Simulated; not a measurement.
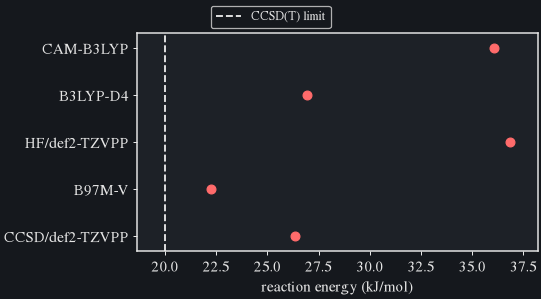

Electronic reaction energy of BNH₄S₂ (NB(S)S) + HBr (Br) → BH₂S₂Br (SB(S)Br) + NH₃ (N) (SMILES in brackets) at several levels (functionals in def2-TZVPP unless a basis is named), isolated molecules at PBE0-D4 triple-zeta geometries, minima by their frequencies, no zero-point or thermal terms. The line is frozen-core CCSD(T) at the basis limit (MP2 extrapolated from triple and quadruple zeta, plus CCSD(T) less MP2 in a smaller set). No dispersion term is added to CAM-B3LYP. The distance of CCSD/def2-TZVPP to the limit includes basis error.

Q: What do zero-point energy and temperature add?

A: Zero-point change 6.6 kJ/mol; at 298.15 K and 1 bar the CCSD(T) limit plus thermal terms gives an enthalpy of reaction of 26.5 and a free energy of 26.5 kJ/mol (harmonic PBE0-D4 modes, ideal gas).

Q: Give the values.

A:
```csv
level,kJ/mol,less CCSD(T) limit
CAM-B3LYP,36.1,16.1
B3LYP-D4,26.9,6.9
HF/def2-TZVPP,36.8,16.8
B97M-V,22.2,2.2
CCSD/def2-TZVPP,26.3,6.3
CCSD(T) limit,20.0,0.0
```

Caveats: no scalar relativity up to krypton; outer-core shells are correlated without core-valence functions, which makes the correlated values less sure.
